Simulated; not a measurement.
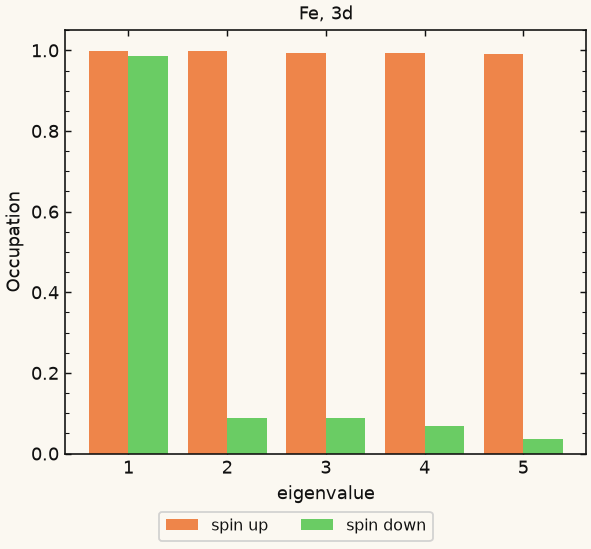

Eigenvalues of the local occupation matrix of the d shell (Löwdin-orthogonalised atomic projectors).

Input of the run:

```
crystal:
  lattice:
    - [0.0, 2.3733177188, 2.3733177188]
    - [2.3733177188, 0.0, 2.3733177188]
    - [2.3733177188, 2.3733177188, 0.0]
  atoms:
    - { symbol: Fe, position: [0.0, 0.0, 0.0], spin: 0.5 }
    - { symbol: O, position: [0.25, 0.25, 0.25] }
basis:
  ecutwfc: 420
  ecutrho_ratio: 4
kpoints:
  mp_grid: { grid: [5, 5, 5] }
hamiltonian:
  xc: pbe
  hubbard: { sites: [{ species: Fe, l: d, u_eff: 4.0 }] }
scf:
  occupations: { method: gaussian, width: 0.05 }
output:
  forces: true
  stress: true
  eigenvalues: true
  populations: true
  hubbard: { sites: [{ species: Fe, l: d }] }
magnetization:
  spin_polarized: true
```

Command:
```bash
dft run input.yaml --threads 2 --pin off --max-ram 2662MiB --backend cpu --events-out ev --progress --plain --runs-dir out
```

**What configuration do these occupations show?**

Counting eigenvalues over 0.6 as filled, Fe has 6 filled d states (d⁶), 5 up and 1 down, high spin; the eigenvalues sum to 6.2. The small eigenvalues come from mixing with neighbours' orbitals.

The structure was built from a prototype or by substitution, so it need not be a known phase. The k mesh is coarse for this system. Open shells can settle in several states, and this one need not be the lowest.

Cost: the PBE+U single point behind this (2 atoms in its input) needed 53 s of wall time on 2 threads of Arm Neoverse V1, with a peak memory of 0.4 GiB. The host was shared, and the program was a development build.
